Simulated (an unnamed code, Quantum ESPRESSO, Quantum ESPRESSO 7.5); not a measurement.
**W(110), 3 layers, 2×2 cell, C on a longbridge site: simulated STM images**

Aim: filled- and empty-state images of W(110), 3 layers, 2×2 cell, C on a longbridge site in the Tersoff-Hamann picture.

Program: Quantum ESPRESSO 7.5. Level of theory: plane-wave DFT, LDA, GBRV ultrasoft pseudopotentials (geometry and cross-check by the unnamed code with PAW datasets; geometry under PBE). Results are calculated unless marked as measured.

## 1. The starting structure

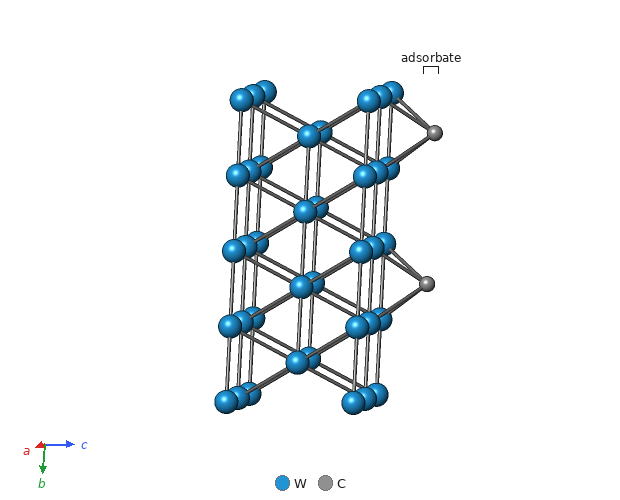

The starting structure, seen from the side, with the c axis across the page (tungsten blue, carbon grey). 1×2×1 cells are drawn. Some periodic images of atoms are drawn too.

The cell holds 13 atoms: 12 W and 1 C. Its edges and angles: a = 5.473 Å, b = 5.473 Å, c = 21.469 Å, α = 90.0°, β = 90.0°, γ = 70.5°. It derives from W. Vacuum lies along c.

## 2. Relaxation with the unnamed code

A relaxation in the unnamed code fixes the structure of this slab for the runs on it.

File input.yaml:

```yaml
crystal:
  lattice:
    - [4.4689148571, -3.16, 0.0]
    - [4.4689148571, 3.16, 0.0]
    - [0.0, 0.0, 21.4689148571]
  atoms:
    - { symbol: W, position: [0.0, 0.0, 0.3493422956] }
    - { symbol: W, position: [0.0, 0.5, 0.3493422956] }
    - { symbol: W, position: [0.5, 0.0, 0.3493422956] }
    - { symbol: W, position: [0.5, 0.5, 0.3493422956] }
    - { symbol: W, position: [0.25, 0.25, 0.4534210273] }
    - { symbol: W, position: [0.25, 0.75, 0.4534210273] }
    - { symbol: W, position: [0.75, 0.25, 0.4534210273] }
    - { symbol: W, position: [0.75, 0.75, 0.4534210273] }
    - { symbol: W, position: [0.0, 0.0, 0.5574997589] }
    - { symbol: W, position: [0.0, 0.5, 0.5574997589] }
    - { symbol: W, position: [0.5, 0.0, 0.5574997589] }
    - { symbol: W, position: [0.5, 0.5, 0.5574997589] }
    - { symbol: C, position: [0.25, 0.25, 0.6404050966] }
kpoints:
  mp_grid: { grid: [4, 4, 1] }
hamiltonian:
  xc: pbe
scf:
  occupations: { method: fermi_dirac, width: 0.05 }
  convergence: { dr2_threshold: 1.0e-08 }
relax:
  f_tol: 0.02
  constraints: [{ sites: [0, 1, 2, 3] }]
output:
  write_potential: true
  write_density: true
  volumetric_format: npy
```

On the command line:

```console
$ dft run input.yaml --threads 4 --pin off --max-ram 8192MiB --backend cpu --events-out ev --progress --plain --runs-dir out
```

Numbers of over 12 decimals in the logs are rounded to 6 here.

The program printed:

```text
Engine: dft, aarch64-unknown-linux-gnu
Pseudopotentials: kind: paw
Pseudopotential: W, paw, valence charge 14, recommended cutoff 420 eV (normal), W.paw
Pseudopotential: C, paw, valence charge 4, recommended cutoff 420 eV (normal), C.paw
Functional definition: PBE
  parameter kappa = 0.804
  parameter beta = 0.066725
  exchange = pbe_x(kappa = kappa, mu = beta*pi^2/3)
  correlation = pbe_c(beta = beta)
Crystal: 13 atoms, lattice volume = 606.358 Å³
Basis set: ecut = 420 eV, 11843 PW (Γ), exchange–correlation on 80×80×288 points (8 copies of the dense FFT grid, shifted against one another)
Bands: 104, of which v1, the nominal top of the filled ones, is band 86 counted from 1 (85 counted from 0)
Symmetry: 4 space group operations
Space group: Cmm2 (ITA 35), of the structure as read, at distance tolerance 8.5e-5 Å
k-points: 7 of 16
Non-local potential: W, projectors of the file, l = 0: 3, l = 1: 2, l = 2: 2, l = 3: 1
Non-local potential: C, projectors of the file, l = 0: 2, l = 1: 2, l = 2: 1
PAW form: soft (Blöchl's): semilocal exchange-correlation on the pseudo side does not see the compensation charge
PAW one-centre angular grid: W, 590 points (default); XC on 64 Gauss nodes
PAW one-centre angular grid: C, 110 points (default); XC on 64 Gauss nodes
Initial density: superposition of atomic densities (neutral atoms: chi_scale 0, normalization atom), corrected by the library's trained network
Initial wavefunctions: pseudopotential atomic-orbital guess
Functional: x = pbe(κ = 0.804, μ = 0.219515), c = pbe(β = 0.066725)
SCF iter   1: F=—  HF=-124855.280974 eV  |F-HF|=—  |Δ(HF+E_count)|=         —  Δρ=1.02e-2  dr2=7.33e0  ethr=1.77e-3  ⟨swp⟩=9.9  Hψ=3736  notcnv=0  defer=5
preconditioner: auto → LDOS  [metal: Δε(μ)=0.051 eV  Ē_g=4.585 eV  σ=0.050 eV  W_gap=0.25  n_scr=102 (ndim 8)  ℏωp=13.1 eV  f_vac=0.580  D(μ)=10.52/eV (n_scr^D=62)  β→1.0]
SCF iter   2: F=—  HF=-124855.212417 eV  |F-HF|=—  |Δ(HF+E_count)|=   6.86e-2  Δρ=9.70e-3  dr2=2.66e0  ethr=1.77e-3  ⟨swp⟩=3.4  Hψ=1228  notcnv=0  defer=29
SCF iter   3: F=—  HF=-124854.991509 eV  |F-HF|=—  |Δ(HF+E_count)|=   2.21e-1  Δρ=1.24e-3  dr2=4.15e-2  ethr=1.55e-3  ⟨swp⟩=2.0  Hψ=1098  notcnv=0  defer=24
SCF iter   4: F=—  HF=-124854.995669 eV  |F-HF|=—  |Δ(HF+E_count)|=   4.16e-3  Δρ=4.95e-4  dr2=6.53e-3  ethr=2.42e-5  ⟨swp⟩=2.4  Hψ=1091  notcnv=0  defer=29
SCF iter   5: F=—  HF=-124854.995406 eV  |F-HF|=—  |Δ(HF+E_count)|=   2.63e-4  Δρ=1.99e-4  dr2=6.45e-4  ethr=3.80e-6  ⟨swp⟩=2.0  Hψ=951  notcnv=0  defer=29
SCF iter   6: F=—  HF=-124854.995452 eV  |F-HF|=—  |Δ(HF+E_count)|=   4.61e-5  Δρ=9.05e-5  dr2=1.04e-4  ethr=3.75e-7  ⟨swp⟩=2.9  Hψ=985  notcnv=0  defer=29
SCF iter   7: F=—  HF=-124854.995415 eV  |F-HF|=—  |Δ(HF+E_count)|=   3.70e-5  Δρ=2.67e-5  dr2=8.44e-6  ethr=6.07e-8  ⟨swp⟩=3.0  Hψ=1015  notcnv=0  defer=29
SCF iter   8: F=—  HF=-124854.995885 eV  |F-HF|=—  |Δ(HF+E_count)|=   4.70e-4  Δρ=1.10e-5  dr2=1.11e-6  ethr=4.91e-9  ⟨swp⟩=2.9  Hψ=1098  notcnv=0  defer=29
SCF iter   9: F=—  HF=-124854.995887 eV  |F-HF|=—  |Δ(HF+E_count)|=   1.17e-6  Δρ=3.79e-6  dr2=1.70e-7  ethr=6.48e-10  ⟨swp⟩=2.7  Hψ=1131  notcnv=0  defer=29
SCF iter  10: F=-124854.995887 eV  HF=-124854.995887 eV  |F-HF|=5.85e-8  |Δ(HF+E_count)|=   1.33e-7  Δρ=1.24e-6  dr2=8.69e-9  ethr=5.81e-12  ⟨swp⟩=10.0  Hψ=5746  notcnv=0
SCF 1 converged in 10 iterations: F = -124854.995887 eV  dr2 = 8.69e-9
  greatest PAW one-centre occupation: 1.000 electrons in one spin orbital (limit 2), on the W atom at site 10 (counted from 0), in its partial waves of l = 0
relax step   1: F+E_penalty+E_count = -124854.99588675 eV  Δ(F+E_penalty+E_count) = +0.000e0 eV  max|allowed force component| = 5.206e0 eV/Å  Δτ_max = 0.0000 Å  (10 SCF iters, accepted)
Initial density: handed on by an earlier stage of this run
Initial wavefunctions: those handed on with the density
iter 1 solved again at ethr=4.42e-4 eV; its pass at ethr=3.10e-3 eV (dr2=7.60e-1 eV) is discarded
SCF iter   1: F=—  HF=-124856.287737 eV  |F-HF|=—  |Δ(HF+E_count)|=         —  Δρ=7.93e-3  dr2=7.76e-1  ethr=4.42e-4  ⟨swp⟩=2.0  Hψ=2503  notcnv=0  defer=35
preconditioner: auto → LDOS  [metal: Δε(μ)=0.105 eV  Ē_g=4.604 eV  σ=0.050 eV  W_gap=0.40  n_scr=102 (ndim 8)  ℏωp=13.1 eV  f_vac=0.583  D(μ)=11.03/eV (n_scr^D=62)  β→1.0]
SCF iter   2: F=—  HF=-124856.253084 eV  |F-HF|=—  |Δ(HF+E_count)|=   3.47e-2  Δρ=6.37e-3  dr2=4.88e-1  ethr=4.42e-4  ⟨swp⟩=3.1  Hψ=1380  notcnv=0  defer=35
SCF iter   3: F=—  HF=-124856.179245 eV  |F-HF|=—  |Δ(HF+E_count)|=   7.38e-2  Δρ=1.04e-3  dr2=1.75e-2  ethr=2.84e-4  ⟨swp⟩=3.0  Hψ=1173  notcnv=0  defer=35
SCF iter   4: F=—  HF=-124856.176746 eV  |F-HF|=—  |Δ(HF+E_count)|=   2.50e-3  Δρ=3.21e-4  dr2=2.02e-3  ethr=1.02e-5  ⟨swp⟩=3.0  Hψ=1194  notcnv=0  defer=35
SCF iter   5: F=—  HF=-124856.176651 eV  |F-HF|=—  |Δ(HF+E_count)|=   9.43e-5  Δρ=9.70e-5  dr2=9.07e-5  ethr=1.17e-6  ⟨swp⟩=2.3  Hψ=1044  notcnv=0  defer=35
SCF iter   6: F=—  HF=-124856.176625 eV  |F-HF|=—  |Δ(HF+E_count)|=   2.65e-5  Δρ=3.28e-5  dr2=1.32e-5  ethr=5.28e-8  ⟨swp⟩=2.3  Hψ=1094  notcnv=0  defer=35
SCF iter   7: F=—  HF=-124856.177123 eV  |F-HF|=—  |Δ(HF+E_count)|=   4.98e-4  Δρ=1.03e-5  dr2=1.21e-6  ethr=7.65e-9  ⟨swp⟩=2.0  Hψ=978  notcnv=0  defer=35
SCF iter   8: F=—  HF=-124856.177123 eV  |F-HF|=—  |Δ(HF+E_count)|=   3.02e-7  Δρ=3.42e-6  dr2=1.23e-7  ethr=7.04e-10  ⟨swp⟩=2.9  Hψ=1118  notcnv=0  defer=35
SCF iter   9: F=—  HF=-124856.177124 eV  |F-HF|=—  |Δ(HF+E_count)|=   1.69e-7  Δρ=1.11e-6  dr2=1.42e-8  ethr=7.13e-11  ⟨swp⟩=3.0  Hψ=1074  notcnv=0  defer=35
SCF iter  10: F=-124856.177124 eV  HF=-124856.177124 eV  |F-HF|=4.80e-9  |Δ(HF+E_count)|=   4.72e-8  Δρ=4.28e-7  dr2=2.36e-9  ethr=5.81e-12  ⟨swp⟩=11.0  Hψ=5182  notcnv=0
SCF 2 converged in 10 iterations: F = -124856.177124 eV  dr2 = 2.36e-9
relax step   2: F+E_penalty+E_count = -124856.17712371 eV  Δ(F+E_penalty+E_count) = -1.181e0 eV  max|allowed force component| = 4.365e0 eV/Å  Δτ_max = 0.1949 Å  (10 SCF iters, accepted)
iter 1 solved again at ethr=2.93e-4 eV; its pass at ethr=3.10e-3 eV (dr2=5.04e-1 eV) is discarded
SCF iter   1: F=—  HF=-124856.963091 eV  |F-HF|=—  |Δ(HF+E_count)|=         —  Δρ=6.97e-3  dr2=5.22e-1  ethr=2.93e-4  ⟨swp⟩=2.1  Hψ=2601  notcnv=0  defer=35
preconditioner: auto → LDOS  [insulator: Δε(μ)=0.133 eV  Ē_g=4.663 eV  σ=0.050 eV  W_gap=0.50  n_scr=102 (ndim 8)  ℏωp=13.1 eV  f_vac=0.585  D(μ)=10.13/eV (n_scr^D=60)  ε∞_Penn≈8.9  β→1.0]
SCF iter   2: F=—  HF=-124856.919996 eV  |F-HF|=—  |Δ(HF+E_count)|=   4.31e-2  Δρ=5.04e-3  dr2=2.75e-1  ethr=2.93e-4  ⟨swp⟩=3.1  Hψ=1455  notcnv=0  defer=35
SCF iter   3: F=—  HF=-124856.866158 eV  |F-HF|=—  |Δ(HF+E_count)|=   5.38e-2  Δρ=7.17e-4  dr2=7.34e-3  ethr=1.60e-4  ⟨swp⟩=3.0  Hψ=1176  notcnv=0  defer=35
SCF iter   4: F=—  HF=-124856.865156 eV  |F-HF|=—  |Δ(HF+E_count)|=   1.00e-3  Δρ=2.35e-4  dr2=1.24e-3  ethr=4.27e-6  ⟨swp⟩=3.0  Hψ=1232  notcnv=0  defer=35
SCF iter   5: F=—  HF=-124856.865166 eV  |F-HF|=—  |Δ(HF+E_count)|=   1.02e-5  Δρ=7.23e-5  dr2=5.03e-5  ethr=7.18e-7  ⟨swp⟩=2.0  Hψ=966  notcnv=0  defer=35
SCF iter   6: F=—  HF=-124856.865108 eV  |F-HF|=—  |Δ(HF+E_count)|=   5.85e-5  Δρ=3.40e-5  dr2=1.38e-5  ethr=2.92e-8  ⟨swp⟩=3.1  Hψ=1149  notcnv=0  defer=35
SCF iter   7: F=—  HF=-124856.865589 eV  |F-HF|=—  |Δ(HF+E_count)|=   4.82e-4  Δρ=1.05e-5  dr2=1.03e-6  ethr=8.04e-9  ⟨swp⟩=2.1  Hψ=974  notcnv=0  defer=35
SCF iter   8: F=—  HF=-124856.865590 eV  |F-HF|=—  |Δ(HF+E_count)|=   3.96e-7  Δρ=2.63e-6  dr2=6.60e-8  ethr=5.99e-10  ⟨swp⟩=2.9  Hψ=1096  notcnv=0  defer=35
SCF iter   9: F=-124856.865590 eV  HF=-124856.865590 eV  |F-HF|=2.87e-8  |Δ(HF+E_count)|=   9.39e-8  Δρ=9.69e-7  dr2=9.57e-9  ethr=5.81e-12  ⟨swp⟩=11.7  Hψ=5530  notcnv=0
SCF 3 converged in 9 iterations: F = -124856.865590 eV  dr2 = 9.57e-9
relax step   3: F+E_penalty+E_count = -124856.86558988 eV  Δ(F+E_penalty+E_count) = -6.885e-1 eV  max|allowed force component| = 1.826e0 eV/Å  Δτ_max = 0.1949 Å  (9 SCF iters, accepted)
[...]
relax step   4: F+E_penalty+E_count = -124857.13149523 eV  Δ(F+E_penalty+E_count) = -2.659e-1 eV  max|allowed force component| = 9.454e-1 eV/Å  Δτ_max = 0.2000 Å  (10 SCF iters, accepted)
[...]
relax step   5: F+E_penalty+E_count = -124857.18832930 eV  Δ(F+E_penalty+E_count) = -5.683e-2 eV  max|allowed force component| = 4.802e-1 eV/Å  Δτ_max = 0.1478 Å  (10 SCF iters, accepted)
[...]
relax step   6: F+E_penalty+E_count = -124857.21473148 eV  Δ(F+E_penalty+E_count) = -2.640e-2 eV  max|allowed force component| = 1.170e-1 eV/Å  Δτ_max = 0.0343 Å  (9 SCF iters, accepted)
[...]
relax step   7: F+E_penalty+E_count = -124857.21659145 eV  Δ(F+E_penalty+E_count) = -1.860e-3 eV  max|allowed force component| = 3.847e-2 eV/Å  Δτ_max = 0.0105 Å  (8 SCF iters, accepted)
SCF iter   1: F=—  HF=-124857.217065 eV  |F-HF|=—  |Δ(HF+E_count)|=         —  Δρ=5.38e-4  dr2=2.53e-3  ethr=2.39e-5  ⟨swp⟩=2.4  Hψ=1281  notcnv=0  defer=30
preconditioner: auto → LDOS  [metal: Δε(μ)=0.024 eV  Ē_g=4.730 eV  σ=0.050 eV  W_gap=0.12  n_scr=102 (ndim 8)  ℏωp=13.1 eV  f_vac=0.593  D(μ)=9.94/eV (n_scr^D=60)  β→1.0]
SCF iter   2: F=—  HF=-124857.216680 eV  |F-HF|=—  |Δ(HF+E_count)|=   3.85e-4  Δρ=1.98e-4  dr2=6.62e-4  ethr=1.47e-6  ⟨swp⟩=2.7  Hψ=1152  notcnv=0  defer=29
SCF iter   3: F=—  HF=-124857.216626 eV  |F-HF|=—  |Δ(HF+E_count)|=   5.40e-5  Δρ=8.94e-5  dr2=1.44e-4  ethr=3.85e-7  ⟨swp⟩=3.6  Hψ=1445  notcnv=0  defer=29
SCF iter   4: F=—  HF=-124857.216619 eV  |F-HF|=—  |Δ(HF+E_count)|=   6.49e-6  Δρ=3.67e-5  dr2=1.69e-5  ethr=8.36e-8  ⟨swp⟩=2.4  Hψ=1044  notcnv=0  defer=29
SCF iter   5: F=—  HF=-124857.216568 eV  |F-HF|=—  |Δ(HF+E_count)|=   5.11e-5  Δρ=9.65e-6  dr2=2.35e-6  ethr=9.82e-9  ⟨swp⟩=2.1  Hψ=979  notcnv=0  defer=29
SCF iter   6: F=—  HF=-124857.217046 eV  |F-HF|=—  |Δ(HF+E_count)|=   4.78e-4  Δρ=3.09e-6  dr2=1.48e-7  ethr=1.36e-9  ⟨swp⟩=2.0  Hψ=984  notcnv=0  defer=29
SCF iter   7: F=—  HF=-124857.217046 eV  |F-HF|=—  |Δ(HF+E_count)|=   4.85e-8  Δρ=1.21e-6  dr2=1.83e-8  ethr=8.61e-11  ⟨swp⟩=3.4  Hψ=1423  notcnv=0  defer=29
SCF iter   8: F=-124857.217046 eV  HF=-124857.217046 eV  |F-HF|=9.31e-9  |Δ(HF+E_count)|=   2.57e-8  Δρ=4.14e-7  dr2=2.18e-9  ethr=5.81e-12  ⟨swp⟩=10.9  Hψ=5192  notcnv=0
SCF 8 converged in 8 iterations: F = -124857.217046 eV  dr2 = 2.18e-9
relax step   8: F+E_penalty+E_count = -124857.21704568 eV  Δ(F+E_penalty+E_count) = -4.542e-4 eV  max|allowed force component| = 1.342e-2 eV/Å  Δτ_max = 0.0109 Å  (8 SCF iters, accepted)
NSCF: frozen V_eff on 7 k-points
the band table was solved once a step of the walk had ended and its energy, with any forces and stress, was formed, with the checks that follow a solve (3893 applications of the Hamiltonian). They found nothing against the state; the energy, forces and stress were not computed again (output.eigenvalues in the input reference)
WARN: The output density's exchange-correlation potential varies sharply where the density is thin. Do not read a vacuum level from v_tot or v_xc, or from such a field of the output density. On a cell that repeats whose density bears no net charge and no dipole along the vacuum's axis use v_es (v_loc + v_h of the components); under efield.dipole_correction with no amplitude use v_es + v_field, which holds any externa [...]
SCF converged after 8 iterations
Free energy (F): -124857.217046 eV
Harris-Foulkes:  -124857.217046 eV  (|F-HF|=9.31e-9)
Internal energy: -124857.137648 eV  (E = F + TS)
E sigma→0 (E₀):  -124857.177347 eV
Entropy (-TS):   -0.079398 eV (-6.108 meV/atom)
Fermi energy:    3.844802 eV
--- Per-component energies (eV) ---
  E_band       = -4103.512860
  E_kinetic    = 5463.842489
  E_local      = -170037.402571  (includes V_loc(G=0)·N_el)
  E_nonlocal   = 40.301303
  E_hartree    = 82420.096630
  E_xc         = -3236.669046
  E_vxc        = -2905.399289  (∫ρ·V_xc dr)
  E_paw        = -102848.467032  (= ΣΔE_a)
  E_vpaw       = -1505.034881  (= ΣTr[D̂ρ^β])
  E_aug_tail   = -0.000700  (compensation charges beyond the density's cutoff)
  E_ewald      = 63341.161279
  E_smearing   = -0.079398  (= −TS)
  E_closure    = 0.000000  (closes the sum)
  Σ components = -124857.217046   (vs F -124857.217046, Δ=0.00e0)
--- Forces (eV/Å), atoms counted from 1 ---
  atom   1  W      0.05019292    -0.00000000    -0.04148504
  atom   2  W      0.00000000     0.12198505     0.04179636
  atom   3  W      0.00000000    -0.12198505     0.04179636
  atom   4  W     -0.05019292    -0.00000000    -0.04148504
  atom   5  W      0.00000000     0.00000000     0.01039472
  atom   6  W      0.00000000    -0.00000000     0.00028426
  atom   7  W      0.00000000     0.00000000     0.00028426
  atom   8  W      0.00000000     0.00000000     0.00430495
  atom   9  W      0.00570607     0.00000000    -0.00081521
  atom  10  W      0.00000000     0.01175124    -0.01341924
  atom  11  W      0.00000000    -0.01175124    -0.01341924
  atom  12  W     -0.00570607    -0.00000000    -0.00081521
  atom  13  C      0.00000000     0.00000000     0.01259940
  max |Σ_I F_I| component: 2.13e-5 eV/Å
--- Band table (eV; the first three rows and the last of 7) ---
  k-point 0: bands = [... 82 lower, 4.0340, 4.4552, 4.4880, 4.5535, 4.8509, 5.1229, 5.2375, 5.4305, ... 14 higher]
  k-point 1: bands = [... 82 lower, 3.4782, 3.4950, 3.7462, 3.8786, 4.2463, 4.5105, 4.7524, 5.0511, ... 14 higher]
  k-point 2: bands = [... 82 lower, 2.9712, 3.0060, 3.1192, 3.1359, 4.0041, 4.1138, 4.3376, 4.3657, ... 14 higher]
  k-point 6: bands = [... 82 lower, 2.8793, 3.1391, 3.1547, 3.3230, 3.3316, 3.5307, 3.5614, 4.1158, ... 14 higher]
--- Relaxed structure (8 steps of the walk, 8 accepted, 0 SCFs on fresh bases) ---
  F+E_penalty+E_count = -124857.21704568 eV   max|allowed force component| = 1.342e-2 eV/Å
  atoms:
    - { symbol: W, position: [0.0, 0.0, 0.349342] }
    - { symbol: W, position: [2.7755575615628914e-17, 0.500000, 0.349342] }
    - { symbol: W, position: [0.500000, 2.7755575615628914e-17, 0.349342] }
    - { symbol: W, position: [0.500000, 0.500000, 0.349342] }
    - { symbol: W, position: [0.250000, 0.250000, 0.450312] }
    - { symbol: W, position: [0.25, 0.750000, 0.453195] }
    - { symbol: W, position: [0.750000, 0.25, 0.453195] }
    - { symbol: W, position: [0.750000, 0.750000, 0.448586] }
    - { symbol: W, position: [0.00742984, 0.00742984, 0.556154] }
    - { symbol: W, position: [-0.013551, 0.513551, 0.555643] }
    - { symbol: W, position: [0.513551, -0.013551, 0.555643] }
    - { symbol: W, position: [0.492570, 0.492570, 0.556154] }
    - { symbol: C, position: [0.250000, 0.250000, 0.606212] }
```

Run time: 69 s. Hardware: 4 threads of Arm Neoverse V2, shared host; peak memory 1.6 GiB; 4.5 min of CPU time.

The steps of the relaxation:

```
step  energy less that of the first step (eV)  largest force component (eV/Å)
   1                                   0.0000                          5.2060
   2                                  -1.1812                          4.3654
   3                                  -1.8697                          1.8257
   4                                  -2.1356                          0.9454
   5                                  -2.1924                          0.4802
   6                                  -2.2188                          0.1170
   7                                  -2.2207                          0.0385
   8                                  -2.2212                          0.0134
```

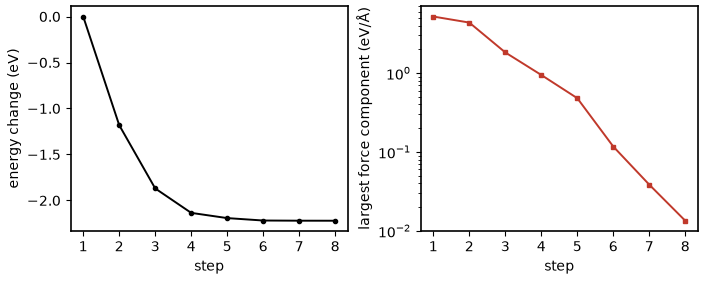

Energy and largest force along the relaxation.

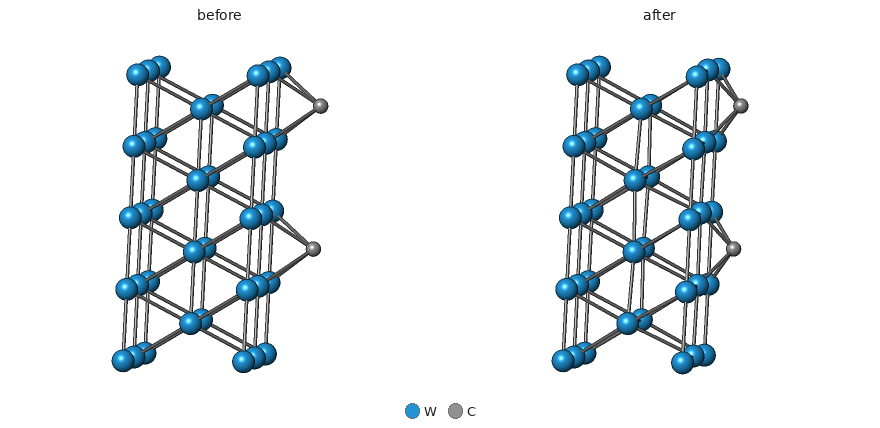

Before and after, at one scale.

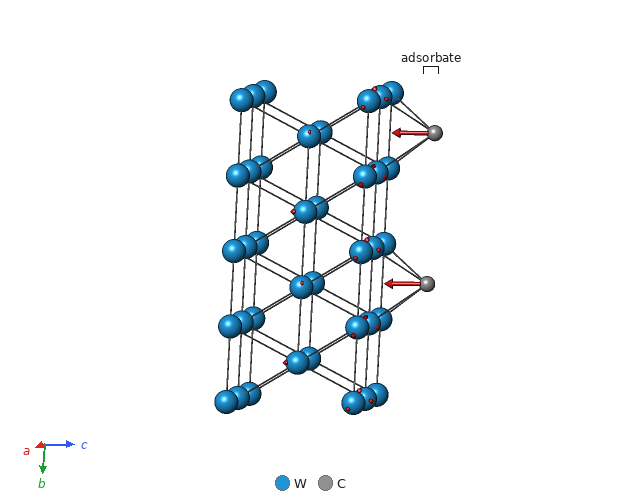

Displacements in the relaxation, exaggerated; the longest in the cell stands for 0.73 Å. 1×2×1 cells are drawn. Some periodic images of atoms are drawn too.

The atoms that moved most (Å):

```
atom      dx      dy      dz  length
 C13   0.000   0.000  -0.734   0.734
  W8   0.000   0.000  -0.104   0.104
 W10   0.000   0.086  -0.040   0.094
 W11   0.000  -0.086  -0.040   0.094
 W12  -0.066   0.000  -0.029   0.072
  W9   0.066   0.000  -0.029   0.072
  W5   0.000   0.000  -0.067   0.067
```

The relaxation lowers the energy by 171 meV an atom. Held were the atoms numbered 1, 2, 3 and 4; the forces quoted are those on the free ones.

This step gave:

```
free energy             : -124857.2170 eV
energy at zero smearing : -124857.1773 eV
smearing term TS        : 0.07940 eV
Fermi energy            : 3.845 eV
symmetry operations     : 4
```

[end of part 1 of 4]

[Logs are printed without paths, hosts, clocks, repeated set-up lines and the standing remarks that a program may print on its own settings, such as how far it seeks lower states.]

[Hosts, paths, dates, database ids (printed as entryN), source tags and the programs' standing remarks are cut or masked in the printed files.]

[Maps of the electrostatic potential energy from the unnamed code leave out the sawtooth potential of an applied field or a dipole correction, so their vacuum need not be flat; planar profiles and work functions include it.]
